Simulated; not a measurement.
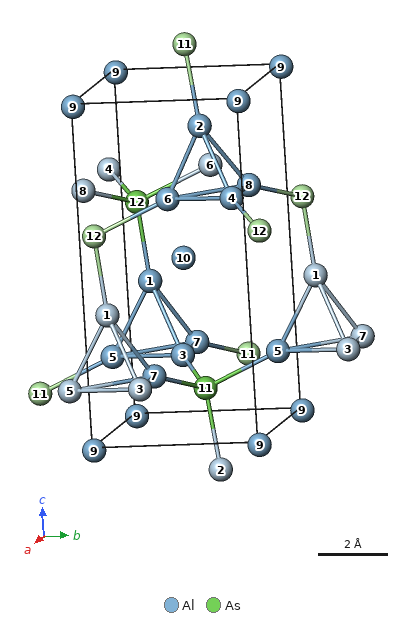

*The input geometry (ball-and-stick view of the cell of the calculation, set on other vectors, seen at an oblique angle; neighbours outside the cell are drawn fainter; atoms are numbered from 1 in the order of the input). An atom can appear more than once, as a periodic image.*

**Geometry relaxation, with input and output: Al5As**

The run: geometry relaxation of Al5As (P1, 12 atoms in the cell). Method and program: DFT PBE, scalar-relativistic, plane waves, PAW.

The structure was made by a generator, so it may or may not be a known phase. The run did not end well. Figures and captions count atoms from 1; the log counts them from 0 in places.

Input:
```yaml
crystal:
  lattice:
    - [-0.0296946691, 4.46410629, 4.6156806702]
    - [4.454984667, 4.436943543, -0.0025319221]
    - [-4.5567670044, 8.9782013455, -4.6359747668]
  atoms:
    - { symbol: Al, position: [0.8040915158, 0.7947154381, 0.5974885543] }
    - { symbol: Al, position: [0.3097957586, 0.283684369, 0.1031301486] }
    - { symbol: Al, position: [0.5836834012, 0.6072917967, 0.7976838557] }
    - { symbol: Al, position: [0.0954326078, 0.1064864116, 0.2992696021] }
    - { symbol: Al, position: [1.0058749014, 0.5994306507, 0.7951497978] }
    - { symbol: Al, position: [0.4839882406, 0.1113041892, 0.2962964965] }
    - { symbol: Al, position: [0.5978640634, 0.9971717424, 0.7985731217] }
    - { symbol: Al, position: [0.0946772292, 0.5055249249, 0.3012165957] }
    - { symbol: Al, position: [-0.0107841634, -0.0013253441, 1.0080128906] }
    - { symbol: Al, position: [0.5120604981, 0.491627279, 0.5046398316] }
    - { symbol: As, position: [0.3982629027, 0.3855643984, 0.8745827139] }
    - { symbol: As, position: [0.8750530446, 0.8685241441, 0.3739563915] }
basis:
  ecutwfc: 420
kpoints:
  mp_grid: { grid: [6, 6, 6] }
hamiltonian:
  xc: pbe
scf:
  occupations: { method: gaussian, width: 0.2 }
  lower_state_search: "off"
output:
  forces: true
  stress: true
  eigenvalues: true
relax:
  adjacent_minimum: "off"
  f_tol: 0.025
  max_steps: 60
  cell: { stress_tol: 0.25 }
```

Hardware: 1 thread of Arm Neoverse V1, 24 GiB of memory available, shared host.

Launched with:
```bash
dft run input.yaml --threads 1 --pin off --max-ram 2560MiB --backend cpu --events-out ev --progress --plain --runs-dir out
```

The program's output:
```
Engine: dft, aarch64-unknown-linux-gnu
Pseudopotentials: kind: paw
Pseudopotential: Al, paw, valence charge 3, recommended cutoff 420 eV (normal), Al.paw
Pseudopotential: As, paw, valence charge 15, recommended cutoff 420 eV (normal), As.paw
Functional definition: PBE
  parameter kappa = 0.804
  parameter beta = 0.06672455060314922
  exchange = pbe_x(kappa = kappa, mu = beta*pi^2/3)
  correlation = pbe_c(beta = beta)
Crystal: 12 atoms, lattice volume = 370.797 Å³
Basis set: ecut = 420 eV, 7273 PW (Γ), exchange–correlation on 90×90×150 points (8 copies of the dense FFT grid, shifted against one another)
Bands: 42, of which v1, the nominal top of the filled ones, is band 30 counted from 1 (29 counted from 0)
Symmetry: 1 space group operations
Space group: P1 (ITA 1), of the structure as read, at distance tolerance 7.2e-5 Å
k-points: 112 of 216 (time reversal used)
Non-local potential: Al, projectors of the file, l = 0: 2, l = 1: 2, l = 2: 1
Non-local potential: As, projectors of the file, l = 0: 2, l = 1: 2, l = 2: 3, l = 3: 1
PAW form: soft (Blöchl's): semilocal exchange-correlation on the pseudo side does not see the compensation charge
PAW one-centre angular grid: Al, 110 points (default); XC on 64 Gauss nodes
PAW one-centre angular grid: As, 590 points (default); XC on 64 Gauss nodes
Initial density: superposition of atomic densities (neutral atoms: chi_scale 0, normalization atom), corrected by the library's trained network
Initial wavefunctions: pseudopotential atomic-orbital guess
Functional: x = pbe(κ = 0.804, μ = 0.2195149727645171), c = pbe(β = 0.06672455060314922)
SCF iter   1: F=—  HF=-15078.778432 eV  |F-HF|=—  |Δ(HF+E_count)|=         —  Δρ=2.34e-3  dr2=5.65e-2  ethr=1.77e-3  ⟨swp⟩=7.2  Hψ=22238  notcnv=0
preconditioner: auto → LDOS  [metal: Δε(μ)=0.003 eV  Ē_g=6.261 eV  σ=0.200 eV  W_gap=0.01  n_scr=48 (ndim 8)  ℏωp=12.2 eV  f_vac=0.049  D(μ)=7.09/eV (n_scr^D=36)  β→1.0]
SCF iter   2: F=—  HF=-15078.772041 eV  |F-HF|=—  |Δ(HF+E_count)|=   6.39e-3  Δρ=9.41e-4  dr2=5.63e-3  ethr=9.41e-5  ⟨swp⟩=2.1  Hψ=7652  notcnv=0
SCF iter   3: F=—  HF=-15078.771561 eV  |F-HF|=—  |Δ(HF+E_count)|=   4.80e-4  Δρ=3.92e-4  dr2=1.78e-3  ethr=9.39e-6  ⟨swp⟩=2.1  Hψ=6661  notcnv=0
SCF iter   4: F=—  HF=-15078.771272 eV  |F-HF|=—  |Δ(HF+E_count)|=   2.89e-4  Δρ=1.44e-4  dr2=2.15e-4  ethr=2.96e-6  ⟨swp⟩=2.2  Hψ=6765  notcnv=0
SCF iter   5: F=—  HF=-15078.771251 eV  |F-HF|=—  |Δ(HF+E_count)|=   2.13e-5  Δρ=5.28e-5  dr2=3.34e-5  ethr=3.58e-7  ⟨swp⟩=2.0  Hψ=7208  notcnv=0
SCF iter   6: F=—  HF=-15078.771320 eV  |F-HF|=—  |Δ(HF+E_count)|=   6.93e-5  Δρ=1.93e-5  dr2=4.10e-6  ethr=5.56e-8  ⟨swp⟩=2.2  Hψ=7733  notcnv=0
SCF iter   7: F=—  HF=-15078.771320 eV  |F-HF|=—  |Δ(HF+E_count)|=   5.97e-7  Δρ=5.08e-6  dr2=1.69e-7  ethr=6.84e-9  ⟨swp⟩=2.0  Hψ=7266  notcnv=0
SCF iter   8: F=-15078.771320 eV  HF=-15078.771320 eV  |F-HF|=1.28e-9  |Δ(HF+E_count)|=   5.50e-8  Δρ=1.44e-6  dr2=1.24e-8  ethr=1.67e-10  ⟨swp⟩=12.5  Hψ=22948  notcnv=0
SCF 1 converged in 8 iterations: F = -15078.771320 eV  dr2 = 1.24e-8
  greatest PAW one-centre occupation: 0.999 electrons in one spin orbital (limit 2), on the As atom at site 10 (counted from 0), in its partial waves of l = 2
relax step   1: F+E_penalty+E_count = -15078.77131974 eV  Δ(F+E_penalty+E_count) = +0.000e0 eV  max|allowed force component| = 2.433e0 eV/Å  Δτ_max = 0.0000 Å  P = +1.978 GPa  Ω = 370.797 Å³  (8 SCF iters, dr2 threshold 1.00e-7 eV, accepted)
Crystal: 12 atoms, lattice volume = 377.804 Å³
Basis set: ecut = 420 eV, 7409 PW (Γ), exchange–correlation on 90×90×150 points (8 copies of the dense FFT grid, shifted against one another)
Initial density: handed on by an earlier stage of this run
Initial wavefunctions: those handed on with the density
iter 1 solved again at ethr=1.34e-4 eV; its pass at ethr=3.10e-3 eV (dr2=8.06e-2 eV) is discarded
SCF iter   1: F=—  HF=-15079.402767 eV  |F-HF|=—  |Δ(HF+E_count)|=         —  Δρ=3.42e-3  dr2=8.11e-2  ethr=1.34e-4  ⟨swp⟩=1.0  Hψ=27594  notcnv=0
preconditioner: auto → LDOS  [metal: Δε(μ)=0.008 eV  Ē_g=6.231 eV  σ=0.200 eV  W_gap=0.02  n_scr=48 (ndim 8)  ℏωp=12.1 eV  f_vac=0.053  D(μ)=7.25/eV (n_scr^D=36)  β→1.0]
SCF iter   2: F=—  HF=-15079.390673 eV  |F-HF|=—  |Δ(HF+E_count)|=   1.21e-2  Δρ=1.55e-3  dr2=2.21e-2  ethr=1.34e-4  ⟨swp⟩=2.0  Hψ=6994  notcnv=0
SCF iter   3: F=—  HF=-15079.384585 eV  |F-HF|=—  |Δ(HF+E_count)|=   6.09e-3  Δρ=3.91e-4  dr2=1.40e-3  ethr=3.68e-5  ⟨swp⟩=2.0  Hψ=7765  notcnv=0
SCF iter   4: F=—  HF=-15079.384315 eV  |F-HF|=—  |Δ(HF+E_count)|=   2.71e-4  Δρ=9.48e-5  dr2=9.76e-5  ethr=2.33e-6  ⟨swp⟩=2.0  Hψ=8016  notcnv=0
SCF iter   5: F=—  HF=-15079.384308 eV  |F-HF|=—  |Δ(HF+E_count)|=   7.07e-6  Δρ=3.28e-5  dr2=9.85e-6  ethr=1.63e-7  ⟨swp⟩=2.0  Hψ=8140  notcnv=0
SCF iter   6: F=-15079.384306 eV  HF=-15079.384307 eV  |F-HF|=8.01e-7  |Δ(HF+E_count)|=   6.27e-7  Δρ=1.13e-5  dr2=1.19e-6  ethr=2.00e-9  ⟨swp⟩=10.0  Hψ=24548  notcnv=0
SCF 2 converged in 6 iterations: F = -15079.384306 eV  dr2 = 1.19e-6
relax step   2: F+E_penalty+E_count = -15079.38430614 eV  Δ(F+E_penalty+E_count) = -6.130e-1 eV  max|allowed force component| = 5.553e-1 eV/Å  Δτ_max = 0.0828 Å  P = +0.753 GPa  Ω = 377.804 Å³  energy of the carried Pulay correction = -1.045e-3 eV  (6 SCF iters, dr2 threshold 1.20e-6 eV, accepted)
Crystal: 12 atoms, lattice volume = 387.718 Å³
Basis set: ecut = 420 eV, 7567 PW (Γ), exchange–correlation on 90×90×150 points (8 copies of the dense FFT grid, shifted against one another)
iter 1 solved again at ethr=1.82e-4 eV; its pass at ethr=3.10e-3 eV (dr2=1.09e-1 eV) is discarded
SCF iter   1: F=—  HF=-15079.583141 eV  |F-HF|=—  |Δ(HF+E_count)|=         —  Δρ=3.66e-3  dr2=1.12e-1  ethr=1.82e-4  ⟨swp⟩=1.1  Hψ=24355  notcnv=0
preconditioner: auto → LDOS  [metal: Δε(μ)=0.009 eV  Ē_g=6.144 eV  σ=0.200 eV  W_gap=0.03  n_scr=50 (ndim 8)  ℏωp=11.9 eV  f_vac=0.057  D(μ)=6.99/eV (n_scr^D=34)  β→1.0]
SCF iter   2: F=—  HF=-15079.566211 eV  |F-HF|=—  |Δ(HF+E_count)|=   1.69e-2  Δρ=1.19e-3  dr2=9.44e-3  ethr=1.82e-4  ⟨swp⟩=2.4  Hψ=6632  notcnv=0
SCF iter   3: F=—  HF=-15079.567121 eV  |F-HF|=—  |Δ(HF+E_count)|=   9.11e-4  Δρ=5.35e-4  dr2=3.48e-3  ethr=1.57e-5  ⟨swp⟩=2.2  Hψ=7636  notcnv=0
SCF iter   4: F=—  HF=-15079.566521 eV  |F-HF|=—  |Δ(HF+E_count)|=   6.00e-4  Δρ=1.59e-4  dr2=3.32e-4  ethr=5.80e-6  ⟨swp⟩=2.5  Hψ=7869  notcnv=0
SCF iter   5: F=—  HF=-15079.566494 eV  |F-HF|=—  |Δ(HF+E_count)|=   2.73e-5  Δρ=4.97e-5  dr2=2.56e-5  ethr=5.54e-7  ⟨swp⟩=2.5  Hψ=7861  notcnv=0
SCF iter   6: F=—  HF=-15079.566491 eV  |F-HF|=—  |Δ(HF+E_count)|=   2.83e-6  Δρ=1.51e-5  dr2=2.37e-6  ethr=4.27e-8  ⟨swp⟩=2.0  Hψ=8132  notcnv=0
```

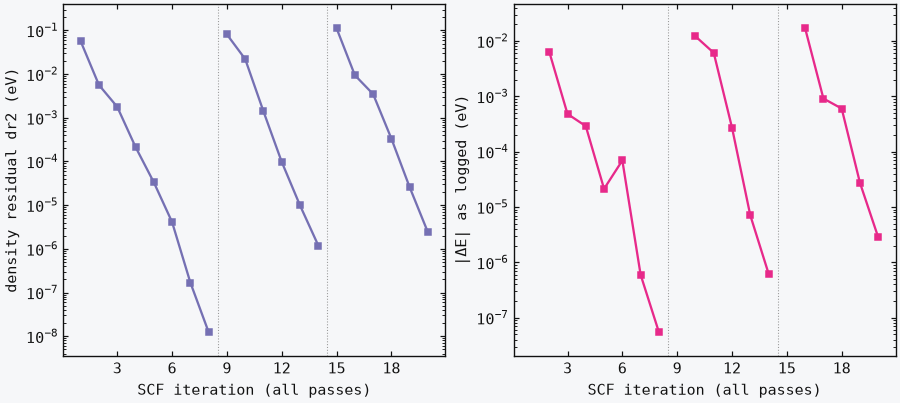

*Convergence of the self-consistent field: density residual dr2 and size of the energy change against the SCF iteration. Dotted lines part the SCF passes that the log prints in full.*

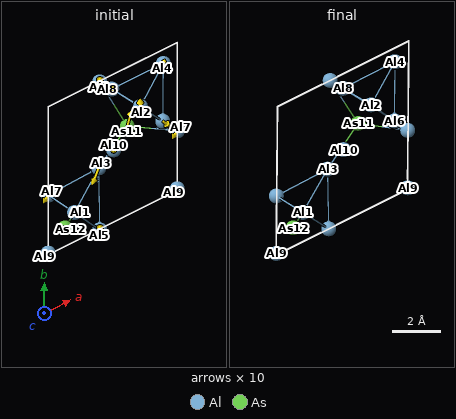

*Before (left) and after (right) the relaxation, at one scale (ball-and-stick view of the cell of the calculation, set on other vectors, along the c axis). The yellow arrows give the displacements (without the part carried along by the change of the cell), magnified 10 times.*

The run was cut off at its time limit before the relaxation converged, so the last structure is only a point on the way. After 1 geometry step the energy has fallen by 51.1 meV per atom. Largest force component: 2.4 eV/Å at the start, 0.56 eV/Å at the end. Pressure: 1.98 GPa at the start and 0.75 GPa at the end. The largest move relative to the cell is that of Al3, 0.084 Å. By element the largest moves are Al 0.084 Å, As 0.078 Å. The drawn cell changes as follows: a 6.288 → 6.394 Å (+1.7 %), b 6.421 → 6.437 Å (+0.2 %), c 11.084 → 11.115 Å (+0.3 %), α 74.7° → 74.9°, β 73.7° → 74.0°, γ 60.9° → 60.3°; the volume changes by +1.9 %. Distances before and after: Al3–As11 2.122 → 2.307 Å, Al2–Al6 2.407 → 2.494 Å, Al8–As12 2.268 → 2.346 Å, Al3–Al5 2.680 → 2.603 Å. Among the angles that change: Al5–As11–Al7 103.4° → 106.3°, Al3–As11–Al7 113.0° → 110.2°, Al5–Al7–As11 140.4° → 143.1°. The space group stays P1 (No. 1). (Atoms are counted from 1 in the order of the input.)

Trajectory as extended XYZ (Å, eV, eV/Å), 2 frames, from step=1 to step=2:
```
12
Lattice="-0.0297 4.4641 4.6157 4.4550 4.4369 -0.0025 -4.5568 8.9782 -4.6360" Properties=species:S:1:pos:R:3:forces:R:3 step=1 energy=-15078.77132 pressure_GPa=1.98
Al    0.7940   12.4800    0.9395   -0.2306   0.1812  -0.3507
Al    0.7847    3.5676    0.9511    0.7574  -0.6134   0.1443
Al   -0.9467   12.4619   -1.0055    2.2244   1.8849   2.4124
Al   -0.8921    3.5854   -0.9472   -0.1782  -0.3500  -0.3648
Al   -0.9827   14.2890    0.9550   -0.2586   0.1865  -0.0198
Al   -0.8687    5.3146    0.8600   -0.9616   1.0992   0.6575
Al    0.7857   14.2631   -0.9451    0.2334   0.2872   0.0937
Al    0.8767    5.3700   -0.9607   -0.3966  -0.6600   0.6662
Al   -4.5989    8.9961   -4.7229    0.0040  -0.0004  -0.0120
Al   -0.1245    8.9980    0.0228   -0.0314   0.0326   0.0104
As   -2.2794   11.3408   -2.2173   -2.2541  -2.2422  -2.4329
As    2.1392   11.1174    2.3031    1.0920   0.1943  -0.8041
12
Lattice="0.0277 4.4854 4.6169 4.5458 4.4961 0.0167 -4.5663 8.9942 -4.6679" Properties=species:S:1:pos:R:3:forces:R:3 step=2 energy=-15079.38431 pressure_GPa=0.75
Al    0.9158   12.5813    0.9233    0.0097   0.0222  -0.0778
Al    0.8379    3.5497    0.9323    0.2001  -0.1928  -0.0209
Al   -0.8249   12.5581   -0.9544    0.3645   0.3018   0.5318
Al   -0.8857    3.5762   -0.9665   -0.0068  -0.0629  -0.0748
Al   -0.8994   14.3763    0.9061   -0.0961   0.1190  -0.0623
Al   -0.8772    5.3597    0.8760   -0.2396   0.2573   0.0915
Al    0.9290   14.3835   -0.9264    0.1158   0.1792   0.1069
Al    0.9227    5.3643   -0.9331   -0.1077  -0.2559   0.2264
Al   -4.6092    9.0036   -4.7534    0.0018  -0.0181  -0.0518
Al   -0.0616    9.0693    0.0234   -0.0344   0.0397   0.0341
As   -2.2522   11.3343   -2.2913   -0.4251  -0.5553  -0.5388
As    2.2797   11.1983    2.2988    0.2177   0.1656  -0.1643
```

Outcome:

| quantity | value |
| --- | --- |
| outcome | stopped at the time limit |
| space group (tolerance 0.01 Å) | P1 (1) |
| final cell | a = 6.437 Å, b = 6.394 Å, c = 11.115 Å, α = 73.99°, β = 74.88°, γ = 60.33° |
| wall time | 9.4 min |
| peak memory | 1.4 GiB |

The run was cut off by its time limit, so the output is incomplete.
